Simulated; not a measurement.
Consider CH5BOSi.

The calculation's input:

```
crystal:
  periodic: [false, false, false]
  atoms:
    - {symbol: B, position_ang: [-0.606585, 0.740021, 0.456013]}
    - {symbol: C, position_ang: [0.739778, 0.840591, -0.321168]}
    - {symbol: O, position_ang: [1.060302, -0.269637, -0.886432]}
    - {symbol: Si, position_ang: [-0.165005, -1.184207, 0.084031]}
    - {symbol: H, position_ang: [-1.406489, 0.942590, -0.447526]}
    - {symbol: H, position_ang: [-0.822285, 1.360741, 1.454941]}
    - {symbol: H, position_ang: [1.458296, 1.655391, -0.487925]}
    - {symbol: H, position_ang: [-0.863413, -2.119468, -0.840767]}
    - {symbol: H, position_ang: [0.694002, -2.012322, 0.971734]}
basis:
  gaussian: {orbitals: def2-TZVPP}
hamiltonian: {xc: pbe0, dispersion: d4}
output: {orbitals: {seedname: orbitals}}
```

Command:

```sh
dft run in.yaml --threads 2 --pin off --events-out ev --progress --plain --max-ram 4352MiB
```

Geometry: PBE0-D4/def2-TZVP.

Theory: RKS PBE0-D4/def2-TZVPP.

### What can the converged electron density and electron localisation function tell about the bonding?

C–O (1.29 Å): the density is about 2.8 e/Å³ at the midpoint; the ELF peaks at about 0.90 between the atoms: a short, strongly polar bond.
Si–O (1.81 Å): ρ is about 0.85 e/Å³ halfway; the ELF peaks at about 0.90 between the atoms, as expected for a shared but strongly polarised pair.
C–H (1.10 Å): ρ at the midpoint is about 2.1 e/Å³; the ELF climbs to about 1 towards the hydrogen, as it does in any bond to H; an ordinary covalent bond to hydrogen.

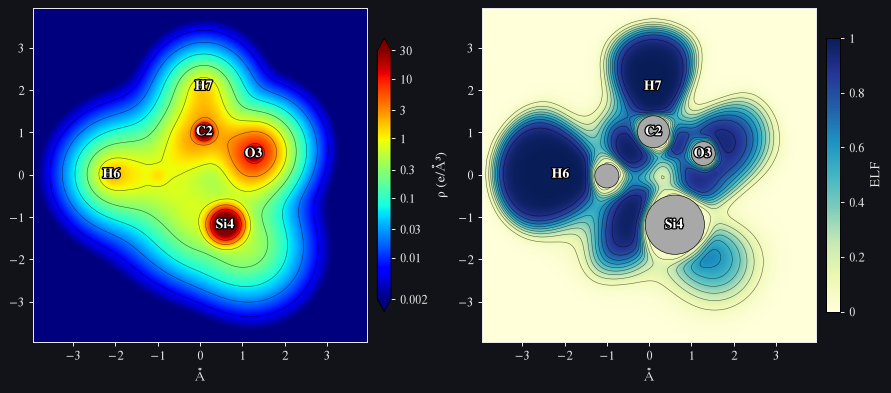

Computed electron density and electron localisation function on the plane of atoms C2, O3 and Si4, in this order. Grey discs cover the atomic cores in the ELF map. 

Timing: the PBE0-D4/def2-TZVPP single point behind this (9 atoms in its input) took 2.6 s (wall time) on 2 threads of Intel Xeon 6975P-C. The host was shared with other jobs. The program was a development build.
